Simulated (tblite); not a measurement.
**Energy and gradient calculation of CuH$_{4}$O$_{2}$ (charge +1)**

The run: energy and gradient calculation of CuH$_{4}$O$_{2}$, charge +1, SMILES [OH2]->[Cu+]<-[OH2]. Method and program: GFN2-xTB, R-SCC (tblite 0.8.0).

A bond length was changed on purpose from its optimised value.

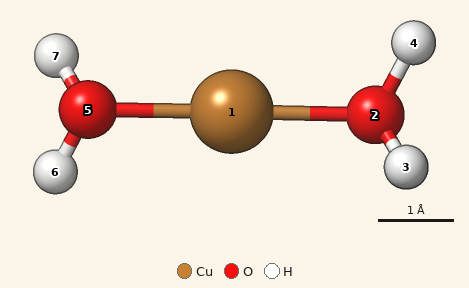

**Figure 1.** The structure as given in the input (ball-and-stick view, seen at a tilt; atoms are numbered from 1 in the order of the input). Sticks mark near contacts.

Input (xtb_job.py):
```python
"""GFN2-xTB energy and gradient"""
import json
import numpy as np
from tblite.interface import Calculator
from tblite.interface import symbols_to_numbers

symbols = list(map(str, np.loadtxt("geom.xyz", skiprows=2, usecols=0, dtype=str, ndmin=1)))
numbers = np.array(symbols_to_numbers(symbols))
positions = np.loadtxt("geom.xyz", skiprows=2, usecols=(1, 2, 3), ndmin=2) / 0.529177210903

xtb = Calculator("GFN2-xTB", numbers, positions, charge=1, uhf=0)
xtb.set("verbosity", 0)
xtb.set("accuracy", 0.1)
sp = xtb.singlepoint()

print(f"Total energy: {sp.get('energy') * 27.211386:.8f} eV")
eps = np.atleast_2d(sp.get("orbital-energies")) * 27.211386
occ = np.atleast_2d(sp.get("orbital-occupations"))
filled = occ.sum(axis=0) if eps.shape[0] == 1 else occ[0]
homo = np.nonzero(filled > 0.5)[0].max()
print(f"HOMO {eps[0, homo]:.4f} eV")
if homo + 1 < eps.shape[1]:
    print(f"LUMO {eps[0, homo + 1]:.4f} eV, gap {eps[0, homo + 1] - eps[0, homo]:.4f} eV")
mu = sp.get("dipole") * 2.541746
print(f"dipole: {np.linalg.norm(mu):.4f} D, components " + " ".join(f"{c:.4f}" for c in mu))
q = sp.get("charges")
g = sp.get("gradient")
print("atom     charge      dE/dx        dE/dy        dE/dz   (Eh/bohr)")
for i, s in enumerate(symbols):
    print(f"{s:<2}{i + 1:<3} {q[i]:9.4f} {g[i, 0]:12.7f} {g[i, 1]:12.7f} {g[i, 2]:12.7f}")
print(f"gradient norm {np.linalg.norm(g):.6f} Eh/bohr")
out = {k: np.asarray(sp.get(k)).tolist() for k in ("energy", "gradient", "charges", "dipole", "orbital-energies", "orbital-occupations")}
out.update(symbols=symbols, positions=(positions * 0.529177210903).tolist())
json.dump(out, open("results.json", "w"))
```

File geom.xyz:
```
7
start geometry
Cu    -0.127757    -0.000838    -0.062637
O     -0.121147     0.001802     1.854023
H     -0.664657     0.682072     2.272513
H      0.879380    -0.002430     2.335600
O     -0.148777     0.003302    -1.979567
H     -1.023317    -0.035288    -2.387927
H      0.423463    -0.645308    -2.408797
```

Run as:
```bash
python xtb_job.py
```

Output:
```
Total energy: -371.65135948 eV
HOMO -14.9973 eV
LUMO -8.7021 eV, gap 6.2952 eV
dipole: 0.4272 D, components -0.3697 -0.0322 -0.2117
atom     charge      dE/dx        dE/dy        dE/dz   (Eh/bohr)
Cu1      0.4330   -0.0008612   -0.0002611   -0.0020734
O 2     -0.4461   -0.0609520    0.0014271   -0.0289333
H 3      0.3598   -0.0041501    0.0012623   -0.0001419
H 4      0.3721    0.0657929   -0.0024305    0.0309383
O 5     -0.4456    0.0003186   -0.0001182    0.0002248
H 6      0.3635   -0.0001544    0.0000345    0.0000179
H 7      0.3633    0.0000063    0.0000859   -0.0000326
gradient norm 0.099349 Eh/bohr
```

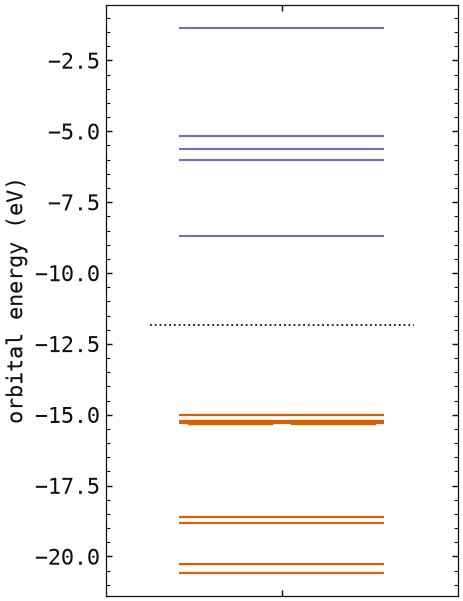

**Figure 2.** Orbital energies near the frontier; the dotted line parts filled from empty levels, and levels within 0.02 eV of each other stand side by side. Highest filled −15.00 eV, lowest empty −8.70 eV, 6.30 eV apart.

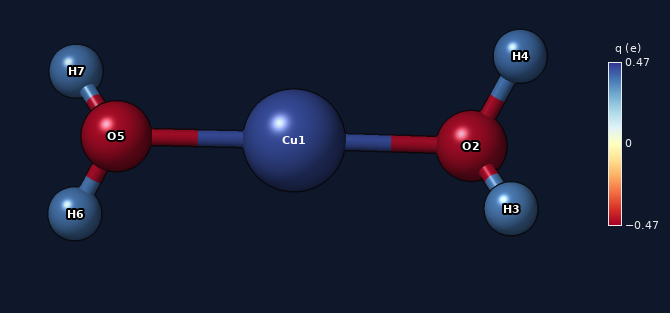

**Figure 3.** Mulliken charges, as the colour of each atom (ball-and-stick view, seen at a tilt; atoms are numbered from 1 in the order of the input). By element: Cu +0.43, O −0.45 and H +0.36 to +0.37 e.

Key numbers:

- outcome: converged
- total energy: −13.657936 hartree
- basis functions: 21
- largest force: 3.741 eV/Å
- HOMO: −15.00 eV
- LUMO: −8.70 eV
- hardware: 1 thread of Intel Xeon @ 2.70GHz, 189 GiB of memory available, shared host
- peak memory: 0.067 GiB

The tblite run behind this (7 atoms in its input) took 0.24 s of wall time on one thread of Intel Xeon at 2.7 GHz. The machine was shared with other jobs.
